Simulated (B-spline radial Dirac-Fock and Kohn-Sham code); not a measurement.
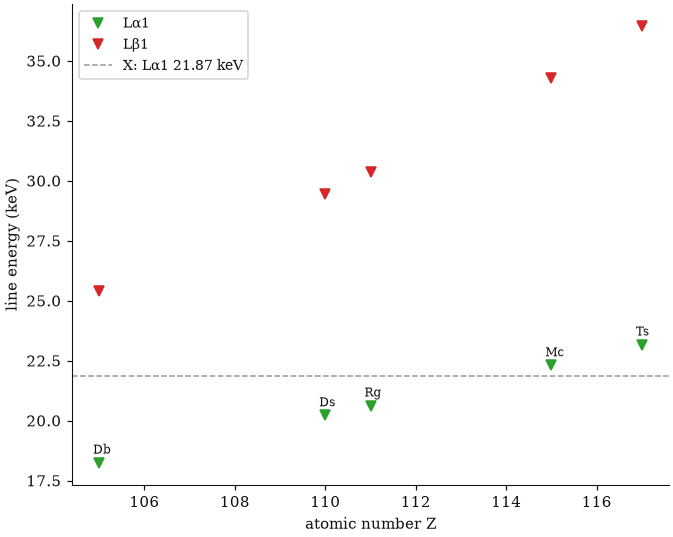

A Moseley plot: X-ray line energies of free neutral atoms against atomic number. Method: Dirac–Fock ΔSCF (average of configuration, Fermi nucleus, Breit and QED terms, no correlation) (computed with a radial B-spline solver).

**The dashed line marks the Lα1 energy of an element X that is left out of the plot. Which element is it?**

Flerovium, Z = 114: Lα1 = 21.87 keV falls between Rg (20.62 keV) and Mc (22.30 keV), and √E is nearly linear in Z.
